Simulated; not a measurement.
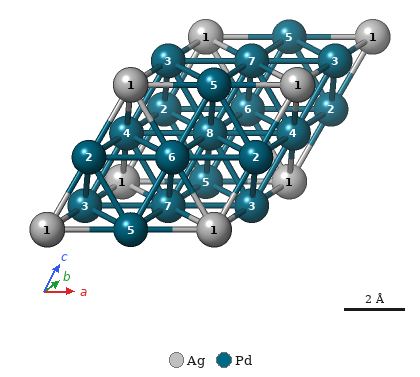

The input geometry (ball-and-stick view of the cell of the calculation, seen at an oblique angle; atoms are numbered from 1 in the order of the input). An atom can appear more than once, as a periodic image. Near neighbours in the periodic cell (some may lie outside the picture): Ag has 12 Pd at 2.79 Å; Pd has 2 Ag at 2.79 Å and 10 Pd at 2.79 Å; Pd has 12 Pd at 2.79 Å.

**Run report: AgPd7, single-point calculation**

AgPd7 (defect cell, 8 atoms in the cell), computed with DFT, PBEsol, PAW with the program's default frozen-core files, scalar-relativistic, no spin polarisation.

It belongs to a series of runs on one base structure; here: atom 1 (Pd) replaced by Ag, PAW files. Figures and captions count atoms from 1; the log counts them from 0 in places.

**Input**
```yaml
crystal:
  lattice:
    - [0.0, 3.9469666398, 3.9469666398]
    - [3.9469666398, 0.0, 3.9469666398]
    - [3.9469666398, 3.9469666398, 0.0]
  atoms:
    - { symbol: Ag, position: [0.0, 0.0, 0.0] }
    - { symbol: Pd, position: [0.0, 0.0, 0.5] }
    - { symbol: Pd, position: [0.0, 0.5, 0.0] }
    - { symbol: Pd, position: [0.0, 0.5, 0.5] }
    - { symbol: Pd, position: [0.5, 0.0, 0.0] }
    - { symbol: Pd, position: [0.5, 0.0, 0.5] }
    - { symbol: Pd, position: [0.5, 0.5, 0.0] }
    - { symbol: Pd, position: [0.5, 0.5, 0.5] }
kpoints:
  mp_grid: { grid: [6, 6, 6] }
scf:
  occupations: { method: fermi_dirac, width: 0.0816 }
hamiltonian:
  xc: pbesol
  pseudopotentials: { kind: paw }
output:
  forces: true
  stress: true
  eigenvalues: true
```

Launched with:
```bash
dft run input.yaml --threads 2 --pin off --max-ram 5120MiB --backend cpu --events-out ev --progress --plain --runs-dir out
```

**Output**
```
Engine: dft, x86_64-unknown-linux-gnu
Pseudopotentials: kind: paw
Pseudopotential: Ag, paw, valence charge 19, recommended cutoff 420 eV (normal), Ag.paw
Pseudopotential: Pd, paw, valence charge 18, recommended cutoff 420 eV (normal), Pd.paw
Functional definition: PBEsol
  exchange = pbesol_x
  correlation = pbesol_c
Crystal: 8 atoms, lattice volume = 122.976 Å³
Basis set: ecut = 420 eV, 2421 PW (Γ), exchange–correlation on 80×80×80 points (8 copies of the dense FFT grid, shifted against one another)
Bands: 87, of which v1, the nominal top of the filled ones, is band 73 counted from 1 (72 counted from 0)
Symmetry: 48 space group operations
Space group: Fm-3m (ITA 225), of the structure as read, at distance tolerance 5.0e-5 Å
k-points: 16 of 216
Non-local potential: Ag, projectors of the file, l = 0: 3, l = 1: 2, l = 2: 2, l = 3: 1
Non-local potential: Pd, projectors of the file, l = 0: 2, l = 1: 2, l = 2: 2, l = 3: 1
PAW form: soft (Blöchl's): semilocal exchange-correlation on the pseudo side does not see the compensation charge
PAW frozen core: Ag, regenerated for the run's functional, and the local potential with it (the file was generated under x = pbe(κ = 0.804, μ = 0.2195149727645171), c = pbe(β = 0.06672455060314922))
PAW frozen core: Pd, regenerated for the run's functional, and the local potential with it (the file was generated under x = pbe(κ = 0.804, μ = 0.2195149727645171), c = pbe(β = 0.06672455060314922))
PAW one-centre angular grid: Ag, 590 points (default); XC on 64 Gauss nodes
PAW one-centre angular grid: Pd, 590 points (default); XC on 64 Gauss nodes
Initial density: superposition of atomic densities (neutral atoms: chi_scale 0, normalization atom), corrected by the library's trained network
Initial wavefunctions: pseudopotential atomic-orbital guess
Functional: x = pbesol(κ = 0.804, μ = 0.12345679012345678), c = pbesol(β = 0.046)
SCF iter   1: F=—  HF=-55868.986665 eV  |F-HF|=—  |Δ(HF+E_count)|=         —  Δρ=1.16e-2  dr2=1.49e-1  ethr=1.77e-3  ⟨swp⟩=5.0  Hψ=4793  notcnv=0  defer=46
preconditioner: auto → Kerker (q_TF=auto, 2.804 Å⁻¹)  [metal: Δε(μ)=0.022 eV  Ē_g=8.679 eV  σ=0.082 eV  W_gap=0.07  n_scr=58 (ndim 8)  ℏωp=30.1 eV  f_vac=0.000  D(μ)=12.20/eV (n_scr^D=168)]
SCF iter   2: F=—  HF=-55868.955665 eV  |F-HF|=—  |Δ(HF+E_count)|=   3.10e-2  Δρ=4.53e-3  dr2=2.52e-2  ethr=1.03e-4  ⟨swp⟩=2.0  Hψ=2223  notcnv=0  defer=55
SCF iter   3: F=—  HF=-55868.949738 eV  |F-HF|=—  |Δ(HF+E_count)|=   5.93e-3  Δρ=8.00e-4  dr2=9.88e-4  ethr=1.74e-5  ⟨swp⟩=2.0  Hψ=1771  notcnv=0  defer=55
SCF iter   4: F=—  HF=-55868.949550 eV  |F-HF|=—  |Δ(HF+E_count)|=   1.88e-4  Δρ=1.86e-4  dr2=1.12e-4  ethr=6.82e-7  ⟨swp⟩=2.3  Hψ=1882  notcnv=0  defer=55
SCF iter   5: F=—  HF=-55868.949511 eV  |F-HF|=—  |Δ(HF+E_count)|=   3.92e-5  Δρ=6.73e-5  dr2=6.39e-6  ethr=7.74e-8  ⟨swp⟩=2.0  Hψ=1876  notcnv=0  defer=55
SCF iter   6: F=—  HF=-55868.949503 eV  |F-HF|=—  |Δ(HF+E_count)|=   7.72e-6  Δρ=2.41e-5  dr2=1.11e-6  ethr=4.41e-9  ⟨swp⟩=2.0  Hψ=2459  notcnv=0  defer=55
SCF iter   7: F=-55868.949503 eV  HF=-55868.949503 eV  |F-HF|=1.63e-8  |Δ(HF+E_count)|=   1.74e-7  Δρ=5.00e-6  dr2=3.49e-8  ethr=6.90e-11  ⟨swp⟩=7.5  Hψ=5610  notcnv=0
SCF 1 converged in 7 iterations: F = -55868.949503 eV  dr2 = 3.49e-8
  greatest PAW one-centre occupation: 1.001 electrons in one spin orbital (limit 2), on the Ag atom at site 0 (counted from 0), in its partial waves of l = 0
SCF converged after 7 iterations
Free energy (F): -55868.949503 eV
Harris-Foulkes:  -55868.949503 eV  (|F-HF|=1.63e-8)
Internal energy: -55868.679700 eV  (E = F + TS)
E sigma→0 (E₀):  -55868.814601 eV
Entropy (-TS):   -0.269803 eV (-33.725 meV/atom)
Fermi energy:    18.569671 eV
--- Per-component energies (eV) ---
  E_band       = -1284.067380
  E_kinetic    = 4116.213657
  E_local      = -14686.977523  (includes V_loc(G=0)·N_el)
  E_nonlocal   = 1618.167245
  E_hartree    = 6047.663297
  E_xc         = -1354.828634
  E_vxc        = -1709.069991  (∫ρ·V_xc dr)
  E_paw        = -29628.074108  (= ΣΔE_a)
  E_vpaw       = -2717.713235  (= ΣTr[D̂ρ^β])
  E_aug_tail   = 0.001711  (compensation charges beyond the density's cutoff)
  E_ewald      = -21983.285753
  E_core_change = 2.440408  (= ΣΔE_core)
  E_smearing   = -0.269803  (= −TS)
  E_closure    = -0.000000  (closes the sum)
  Σ components = -55868.949503   (vs F -55868.949503, Δ=0.00e0)
--- Forces (eV/Å), atoms counted from 1 ---
  atom   1  Ag    -0.00000000    -0.00000000     0.00000000
  atom   2  Pd     0.00000000    -0.00000000    -0.00000000
  atom   3  Pd     0.00000000    -0.00000000     0.00000000
  atom   4  Pd     0.00000000    -0.00000000     0.00000000
  atom   5  Pd     0.00000000    -0.00000000    -0.00000000
  atom   6  Pd     0.00000000    -0.00000000    -0.00000000
  atom   7  Pd     0.00000000    -0.00000000    -0.00000000
  atom   8  Pd     0.00000000    -0.00000000    -0.00000000
  max |Σ_I F_I| component: 7.58e-28 eV/Å
--- Stress (GPa, compression-positive) ---
       -6.865810      -0.000000       0.000000
        0.000000      -6.865810      -0.000000
       -0.000000       0.000000      -6.865810
  P = ⅓ Tr σ = -6.8658 GPa (-68.658 kbar)
--- Band table (eV; the first three rows and the last of 16) ---
  k-point 0: bands = ["-72.5369", "-65.3361", "-65.2875", "-65.2657", "-65.2657", "-65.2657", "-65.2507", "-65.2507", "-36.0440", "-36.0440", "-36.0440", "-31.2474", "-31.2363", "-31.2363", "-31.2363", "-31.1145", "-31.1145", "-31.1145", "-30.9887", "-30.9887", "-30.9887", "-30.9817", "-30.9817", "-30.9817", "-30.9426", "-30.9426", "-30.8879", "-30.8879", "-30.8879", "-30.8850", "-30.8850", "-30.8850", "11.5528", "13.2239", "13.2239", "13.2347", "13.2347", "13.2347", "13.4733", "13.5241", "13.7008", "13.7008", "13.7008", "15.3105", "15.3105", "15.4714", "15.4714", "15.4714", "15.8978", "15.8978", "15.8978", "15.9010", "15.9010", "15.9010", "17.1854", "17.1854", "18.0222", "18.0222", "18.0222", "18.1230", "18.1230", "18.5637", "18.5637", "18.5859", "18.5957", "18.5957", "18.5957", "18.7367", "18.7367", "18.7367", "18.8812", "18.8812", "18.8812", "19.4530", "19.4530", "19.4530", "19.5778", "21.7350", "21.7350", "21.7350", "25.1896", "25.3666", "25.3666", "25.3666", "28.6085", "28.6772", "28.6772"]
  k-point 1: bands = ["-72.5368", "-65.3349", "-65.2867", "-65.2677", "-65.2647", "-65.2647", "-65.2517", "-65.2517", "-36.0438", "-36.0438", "-36.0435", "-31.2350", "-31.2260", "-31.2260", "-31.2190", "-31.1154", "-31.1035", "-31.1035", "-30.9956", "-30.9956", "-30.9912", "-30.9844", "-30.9803", "-30.9803", "-30.9498", "-30.9498", "-30.9090", "-30.8935", "-30.8935", "-30.8894", "-30.8889", "-30.8889", "11.7938", "13.3167", "13.3301", "13.3301", "13.3867", "13.3867", "13.6179", "13.6553", "13.8165", "13.8331", "13.8331", "15.2992", "15.2992", "15.3701", "15.5639", "15.5639", "15.8016", "15.8745", "15.8745", "15.9886", "15.9886", "16.0463", "17.1287", "17.1287", "17.2901", "17.5586", "17.5586", "17.9579", "17.9579", "18.0686", "18.1000", "18.1000", "18.3556", "18.3556", "18.4061", "18.4340", "18.4340", "18.5039", "18.6062", "18.7060", "18.7060", "18.8013", "20.3634", "20.3722", "20.3722", "21.9067", "21.9450", "21.9450", "25.4220", "25.5461", "25.5461", "26.6893", "29.0864", "29.1627", "29.1627"]
  k-point 2: bands = ["-72.5368", "-65.3323", "-65.2842", "-65.2728", "-65.2619", "-65.2619", "-65.2545", "-65.2545", "-36.0436", "-36.0436", "-36.0425", "-31.2066", "-31.2025", "-31.2025", "-31.1788", "-31.1103", "-31.0738", "-31.0738", "-31.0147", "-31.0144", "-31.0144", "-30.9829", "-30.9829", "-30.9745", "-30.9654", "-30.9654", "-30.9627", "-30.9077", "-30.9077", "-30.8995", "-30.8924", "-30.8924", "12.4468", "13.4258", "13.5557", "13.5557", "13.8085", "13.8085", "13.9120", "14.0502", "14.1659", "14.1659", "14.2084", "15.1467", "15.1467", "15.1538", "15.5703", "15.7351", "15.7351", "16.0173", "16.0173", "16.1855", "16.1900", "16.1900", "16.4720", "16.5507", "16.5507", "16.8254", "17.0740", "17.1057", "17.1057", "17.2210", "17.2210", "17.6396", "17.6396", "17.8308", "17.9399", "17.9399", "18.1428", "18.1428", "18.6355", "18.6700", "18.6700", "18.7305", "21.2991", "21.4046", "21.4046", "22.1023", "22.1477", "22.1477", "26.0750", "26.1681", "26.1681", "28.7875", "28.8949", "28.8949", "29.4369"]
  k-point 15: bands = ["-72.5368", "-65.3294", "-65.2789", "-65.2733", "-65.2658", "-65.2640", "-65.2582", "-65.2527", "-36.0430", "-36.0428", "-36.0423", "-31.1471", "-31.1461", "-31.1278", "-31.1250", "-31.1011", "-31.1004", "-31.0935", "-31.0664", "-31.0281", "-31.0167", "-30.9936", "-30.9873", "-30.9809", "-30.9803", "-30.9685", "-30.9520", "-30.9411", "-30.9307", "-30.9294", "-30.9244", "-30.8930", "13.7838", "13.9620", "14.0252", "14.1444", "14.3706", "14.4288", "14.4562", "14.6133", "14.6916", "14.7066", "14.8755", "14.9201", "15.0967", "15.1411", "15.1999", "15.2720", "15.2910", "15.4124", "15.4137", "15.4189", "15.5020", "15.7363", "16.0909", "16.1160", "16.4062", "16.6303", "16.9014", "17.0652", "17.0996", "17.1227", "17.1442", "17.1854", "17.1938", "17.3626", "17.3837", "17.3858", "17.7447", "17.8970", "18.1699", "18.2085", "18.2832", "18.5677", "19.2952", "19.3027", "22.4047", "22.4122", "24.7729", "24.8161", "27.5791", "27.6062", "28.8876", "28.9569", "29.0745", "29.1692", "29.4985"]
```

**Key numbers**

| quantity | value |
| --- | --- |
| outcome | converged |
| electrons treated | 145 |
| free energy | −55868.9495 eV |
| Fermi energy | 18.570 eV |
| pressure | −6.87 GPa |
| largest force (length of the vector) | under 0.001 eV/Å |
| hardware | 2 threads of AMD EPYC (Zen 3), 32 GiB of memory available, shared host |
| wall time | 4.5 s (CPU time 8.5 s) |
| peak memory | 0.55 GiB |
